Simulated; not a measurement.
# Run report: Al₁₂Pt, geometry relaxation (part 2 of 2)

Al₁₂Pt (slab, 13 atoms in the cell); DFT PBEsol, scalar-relativistic, plane waves, PAW, no spin polarisation; cutoff 420 eV, 3×3×1 k-mesh, Fermi–Dirac smearing of 0.05 eV. The input holds or restrains some coordinates. It belongs to a series of runs on one base structure; here: end point A relaxed.

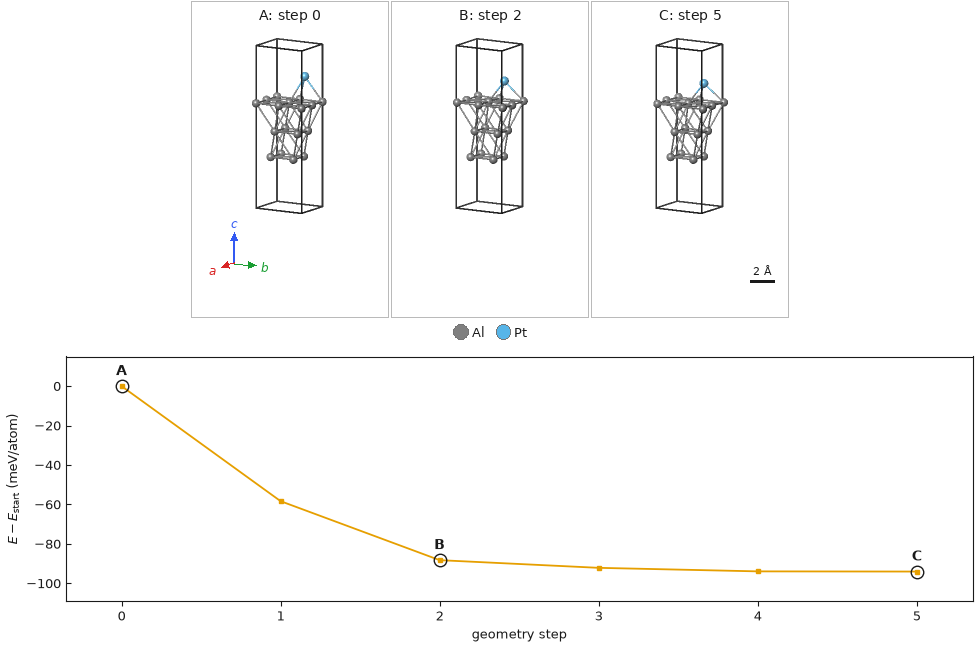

Fig. 1: Frames of the restrained relaxation (ball-and-stick view of the cell of the calculation, with the vacuum cut short, seen slightly off an axis) above the curves, on which the letters mark them (the first geometry is step 0 here and step 1 in the log).

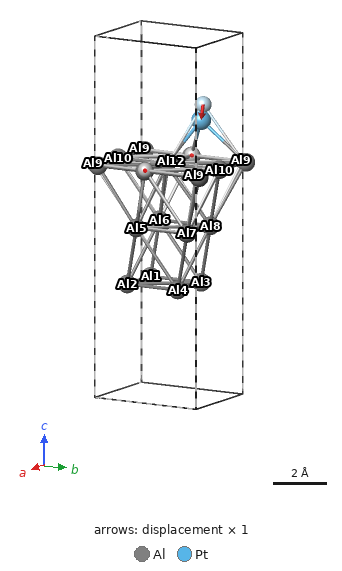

Fig. 2: Start (faint) and end (solid) with the displacements as red arrows, at true length (ball-and-stick view of the cell of the calculation, with the vacuum cut short, seen slightly off an axis). Over 5 geometry steps the energy falls by 94.0 meV per atom. Largest force component left free by the constraints: 3.7 eV/Å at the start, 0.0047 eV/Å at the end. The atom that moves furthest is Pt13 (0.59 Å). By element the largest moves are Pt 0.59 Å, Al 0.13 Å. The cell doesn't change. Among the contacts that change: Al12–Pt13 2.727 → 2.361 Å, Al11–Pt13 2.639 → 2.360 Å, Al9–Pt13 2.633 → 2.360 Å, Al11–Al12 2.864 → 3.078 Å. Among the angles that change: Al11–Pt13–Al12 64.5° → 81.4°, Al9–Pt13–Al12 64.6° → 81.4°, Al9–Pt13–Al11 65.8° → 81.5°. (Atoms are counted from 1 in the order of the input.)

```
SCF converged after 9 iterations
Free energy (F): -18675.401325 eV
Harris-Foulkes:  -18675.401325 eV  (|F-HF|=6.88e-9)
Internal energy: -18675.309899 eV  (E = F + TS)
E sigma→0 (E₀):  -18675.355612 eV
Entropy (-TS):   -0.091425 eV (-7.033 meV/atom)
Fermi energy:    1.765821 eV
--- Per-component energies (eV) ---
  E_band       = -592.597120
  E_kinetic    = 907.458653
  E_local      = -9880.998385  (includes V_loc(G=0)·N_el)
  E_nonlocal   = 331.869528
  E_hartree    = 4515.360044
  E_xc         = -726.370911
  E_vxc        = -643.081240  (∫ρ·V_xc dr)
  E_paw        = -14774.970985  (= ΣΔE_a)
  E_vpaw       = -338.564796  (= ΣTr[D̂ρ^β])
  E_aug_tail   = 0.000161  (compensation charges beyond the density's cutoff)
  E_ewald      = 951.825346
  E_core_change = 0.516650  (= ΣΔE_core)
  E_smearing   = -0.091425  (= −TS)
  E_closure    = -0.000000  (closes the sum)
  Σ components = -18675.401325   (vs F -18675.401325, Δ=0.00e0)
--- Forces (eV/Å), atoms counted from 1 ---
  atom   1  Al     0.03298519    -0.01905997    -0.07263887
  atom   2  Al    -0.03293703    -0.01929974    -0.07399533
  atom   3  Al    -0.00020506     0.00012451     0.21361963
  atom   4  Al     0.00023275     0.03818493    -0.07407247
  atom   5  Al    -0.00052057     0.00027341    -0.00084549
  atom   6  Al    -0.00063119    -0.00001153    -0.00214505
  atom   7  Al     0.00017053    -0.00003376     0.00148208
  atom   8  Al    -0.00031076     0.00061519    -0.00198635
  atom   9  Al    -0.00008447     0.00248377     0.00466113
  atom  10  Al    -0.00154811     0.00101992     0.00250721
  atom  11  Al    -0.00229246    -0.00126377     0.00452581
  atom  12  Al     0.00339653    -0.00199338     0.00097478
  atom  13  Pt     0.00174670    -0.00104099    -0.00207916
  max |Σ_I F_I| component: 7.92e-6 eV/Å
--- Relaxed structure (6 steps of the walk, 6 accepted, 0 SCFs on fresh bases) ---
  F+E_penalty+E_count = -18675.40132453 eV   max|allowed force component| = 4.661e-3 eV/Å
  atoms:
    - { symbol: Al, position: [0.16666669999999997, 0.1666667, 0.05996449999999998] }
    - { symbol: Al, position: [0.6666666999999998, 0.1666667, 0.05996449999999998] }
    - { symbol: Al, position: [0.16666669999999995, 0.6666666999999998, 0.05996449999999998] }
    - { symbol: Al, position: [0.6666666999999997, 0.6666666999999998, 0.05996449999999998] }
    - { symbol: Al, position: [-0.16672693443277622, 0.33336655957045014, 0.19823753521459211] }
    - { symbol: Al, position: [0.3341870180660631, 0.3317580035641567, 0.19946758167210152] }
    - { symbol: Al, position: [-0.16816171850455253, 0.8340778557483154, 0.19934465125677112] }
    - { symbol: Al, position: [0.3341867248383782, 0.8340483378204828, 0.1994626462239672] }
    - { symbol: Al, position: [-0.012519841663485787, 0.02513747760151342, 0.3375266317062645] }
    - { symbol: Al, position: [0.5001662801196172, -8.802800980957833e-5, 0.3379933921287117] }
    - { symbol: Al, position: [-0.012512946705572625, 0.4873923449323267, 0.33753379892376556] }
    - { symbol: Al, position: [0.5248582202369874, 0.48757176486925774, 0.3377405007465514] }
    - { symbol: Pt, position: [0.16598080090136852, 0.6670301190182332, 0.43070785305751513] }
```

## Trajectory as extended XYZ (Å, eV, eV/Å), 6 frames, from step=1 to step=6
```
13
Lattice="5.7276 0.0000 0.0000 2.8638 4.9602 0.0000 0.0000 0.0000 16.6765" Properties=species:S:1:pos:R:3:forces:R:3 step=1 energy=-18674.17923
Al    1.4319    0.8267    1.0000    0.0526  -0.0303  -0.0172
Al    4.2957    0.8267    1.0000   -0.0498  -0.0299  -0.0123
Al    2.8638    3.3068    1.0000   -0.0010   0.0006   0.2732
Al    5.7276    3.3068    1.0000    0.0011   0.0579  -0.0120
Al    0.0000    1.6534    3.3383   -0.0080   0.0052   0.0407
Al    2.8638    1.6534    3.3383    0.0022  -0.0961   0.0906
Al    1.4319    4.1335    3.3383   -0.0867   0.0499   0.0848
Al    4.2957    4.1335    3.3383    0.0846   0.0461   0.0904
Al    0.0000    0.0000    5.6765   -0.0043   0.1884   1.1082
Al    2.8638    0.0000    5.6765   -0.0124   0.0083  -0.0808
Al    1.4319    2.4801    5.6765   -0.1595  -0.0863   1.1083
Al    4.2957    2.4801    5.6765    0.0885  -0.0503   1.0711
Pt    2.7820    3.3603    7.7665    0.0930  -0.0634  -3.7443
13
Lattice="5.7276 0.0000 0.0000 2.8638 4.9602 0.0000 0.0000 0.0000 16.6765" Properties=species:S:1:pos:R:3:forces:R:3 step=2 energy=-18674.93741
Al    1.4319    0.8267    1.0000    0.0094  -0.0057  -0.0400
Al    4.2957    0.8267    1.0000   -0.0092  -0.0131  -0.0332
Al    2.8638    3.3068    1.0000   -0.0059   0.0037   0.2944
Al    5.7276    3.3068    1.0000    0.0065   0.0147  -0.0328
Al   -0.0008    1.6539    3.3445   -0.0074   0.0049   0.1165
Al    2.8638    1.6496    3.3475   -0.0010  -0.0390   0.1324
Al    1.4283    4.1356    3.3470   -0.0390   0.0226   0.1141
Al    4.2990    4.1354    3.3474    0.0336   0.0205   0.1313
Al    0.0002    0.0251    5.7208   -0.0048   0.4304   0.5341
Al    2.8630    0.0005    5.6743   -0.0082   0.0057  -0.0687
Al    1.4109    2.4678    5.7215   -0.3646  -0.2039   0.5441
Al    4.3084    2.4728    5.7286    0.2142  -0.1227   0.6593
Pt    2.7917    3.3538    7.5720    0.1764  -0.1179  -2.3539
13
Lattice="5.7276 0.0000 0.0000 2.8638 4.9602 0.0000 0.0000 0.0000 16.6765" Properties=species:S:1:pos:R:3:forces:R:3 step=3 energy=-18675.32622
Al    1.4319    0.8267    1.0000   -0.0053   0.0028   0.0243
Al    4.2957    0.8267    1.0000    0.0020  -0.0054   0.0316
Al    2.8638    3.3068    1.0000   -0.0071   0.0045   0.3519
Al    5.7276    3.3068    1.0000    0.0055   0.0013   0.0320
Al   -0.0028    1.6552    3.3612   -0.0136   0.0091   0.0497
Al    2.8633    1.6489    3.3701    0.0013   0.0114   0.0239
Al    1.4262    4.1368    3.3656    0.0028  -0.0017   0.0036
Al    4.2994    4.1363    3.3698   -0.0087  -0.0066   0.0227
Al   -0.0004    0.0952    5.7369   -0.0193   0.3002  -0.0060
Al    2.8618    0.0014    5.6676   -0.0001   0.0002   0.0227
Al    1.3508    2.4340    5.7390   -0.2693  -0.1319  -0.0057
Al    4.3507    2.4485    5.7678    0.2294  -0.1311   0.0257
Pt    2.8161    3.3377    7.3794    0.0825  -0.0528  -0.5802
13
Lattice="5.7276 0.0000 0.0000 2.8638 4.9602 0.0000 0.0000 0.0000 16.6765" Properties=species:S:1:pos:R:3:forces:R:3 step=4 energy=-18675.37680
Al    1.4319    0.8267    1.0000    0.0476  -0.0277  -0.0587
Al    4.2957    0.8267    1.0000   -0.0510  -0.0351  -0.0534
Al    2.8638    3.3068    1.0000   -0.0108   0.0070   0.2278
Al    5.7276    3.3068    1.0000    0.0047   0.0620  -0.0531
Al   -0.0030    1.6554    3.3291   -0.0269   0.0178  -0.2576
Al    2.8624    1.6391    3.3207    0.0039   0.0143  -0.0280
Al    1.4162    4.1427    3.3157    0.0105  -0.0063  -0.0457
Al    4.3075    4.1420    3.3204   -0.0102  -0.0106  -0.0292
Al   -0.0026    0.1226    5.5759   -0.0229   0.0092   0.2630
Al    2.8595    0.0029    5.6846    0.0053  -0.0034  -0.1211
Al    1.3262    2.4225    5.5775   -0.0218   0.0154   0.2607
Al    4.3701    2.4375    5.6021    0.0275  -0.0143   0.2427
Pt    2.8214    3.3343    7.1795    0.0443  -0.0285  -0.3491
13
Lattice="5.7276 0.0000 0.0000 2.8638 4.9602 0.0000 0.0000 0.0000 16.6765" Properties=species:S:1:pos:R:3:forces:R:3 step=5 energy=-18675.40010
Al    1.4319    0.8267    1.0000    0.0304  -0.0176  -0.0926
Al    4.2957    0.8267    1.0000   -0.0318  -0.0205  -0.0971
Al    2.8638    3.3068    1.0000   -0.0037   0.0023   0.1833
Al    5.7276    3.3068    1.0000    0.0018   0.0379  -0.0974
Al   -0.0031    1.6554    3.3041   -0.0045   0.0030  -0.0009
Al    2.8648    1.6460    3.3187   -0.0035   0.0028   0.0318
Al    1.4249    4.1375    3.3093    0.0052  -0.0028   0.0404
Al    4.3027    4.1363    3.3182   -0.0044   0.0018   0.0322
Al    0.0025    0.1278    5.6133   -0.0129   0.0078   0.0107
Al    2.8666   -0.0017    5.6270   -0.0036   0.0023  -0.0003
Al    1.3233    2.4145    5.6148   -0.0150   0.0070   0.0087
Al    4.3929    2.4239    5.6384    0.0301  -0.0166  -0.0175
Pt    2.8405    3.3219    7.1763    0.0117  -0.0074  -0.0024
13
Lattice="5.7276 0.0000 0.0000 2.8638 4.9602 0.0000 0.0000 0.0000 16.6765" Properties=species:S:1:pos:R:3:forces:R:3 step=6 energy=-18675.40132
Al    1.4319    0.8267    1.0000    0.0330  -0.0191  -0.0726
Al    4.2957    0.8267    1.0000   -0.0329  -0.0193  -0.0740
Al    2.8638    3.3068    1.0000   -0.0002   0.0001   0.2136
Al    5.7276    3.3068    1.0000    0.0002   0.0382  -0.0741
Al   -0.0003    1.6536    3.3059   -0.0005   0.0003  -0.0008
Al    2.8642    1.6456    3.3264   -0.0006   0.0000  -0.0021
Al    1.4255    4.1372    3.3244    0.0002   0.0000   0.0015
Al    4.3026    4.1371    3.3263   -0.0003   0.0006  -0.0020
Al    0.0003    0.1247    5.6288   -0.0001   0.0025   0.0047
Al    2.8645   -0.0004    5.6366   -0.0015   0.0010   0.0025
Al    1.3241    2.4176    5.6289   -0.0023  -0.0013   0.0045
Al    4.4025    2.4185    5.6323    0.0034  -0.0020   0.0010
Pt    2.8609    3.3086    7.1827    0.0017  -0.0010  -0.0021
```

The run was set up as follows.

## Input file
```yaml
crystal:
  lattice:
    - [5.727565, 0.0, 0.0]
    - [2.863782, 4.960217, 0.0]
    - [0.0, 0.0, 16.676537]
  atoms:
    - { symbol: Al, position: [0.1666667, 0.1666667, 0.0599645] }
    - { symbol: Al, position: [0.6666667, 0.1666667, 0.0599645] }
    - { symbol: Al, position: [0.1666667, 0.6666667, 0.0599645] }
    - { symbol: Al, position: [0.6666667, 0.6666667, 0.0599645] }
    - { symbol: Al, position: [-0.1666667, 0.3333333, 0.2001776] }
    - { symbol: Al, position: [0.3333333, 0.3333333, 0.2001776] }
    - { symbol: Al, position: [-0.1666667, 0.8333333, 0.2001776] }
    - { symbol: Al, position: [0.3333333, 0.8333333, 0.2001776] }
    - { symbol: Al, position: [0.0, 0.0, 0.3403906] }
    - { symbol: Al, position: [0.5, 0.0, 0.3403906] }
    - { symbol: Al, position: [0.0, 0.5, 0.3403906] }
    - { symbol: Al, position: [0.5, 0.5, 0.3403906] }
    - { symbol: Pt, position: [0.1469925, 0.6774514, 0.4657164] }
basis:
  ecutwfc: 420.0
kpoints:
  mp_grid: { grid: [3, 3, 1] }
hamiltonian:
  xc: pbesol
scf:
  occupations: { method: fermi_dirac, width: 0.05 }
  lower_state_search: "off"
relax:
  f_tol: 0.03
  max_steps: 60
  adjacent_minimum: "off"
  constraints: [{ sites: [0, 1, 2, 3] }]
```

Command:
```bash
dft run input.yaml --threads 1 --pin off --max-ram 3072MiB --backend cpu --events-out ev --progress --plain --runs-dir out
```

## Summary

```tsv
quantity	value
outcome	converged under the restraints of the input
electrons treated	54
free energy	−18675.4013 eV
Fermi energy	1.766 eV
final volume	473.78 Å³
largest force (length of the vector) at the end, held atoms and coordinates included	0.214 eV/Å
hardware	1 thread of Arm Neoverse V1, 24 GiB of memory available, shared host
wall time	46 s
peak memory	0.54 GiB
```

## Remarks

Spin–orbit coupling is left out, which matters for Pt.
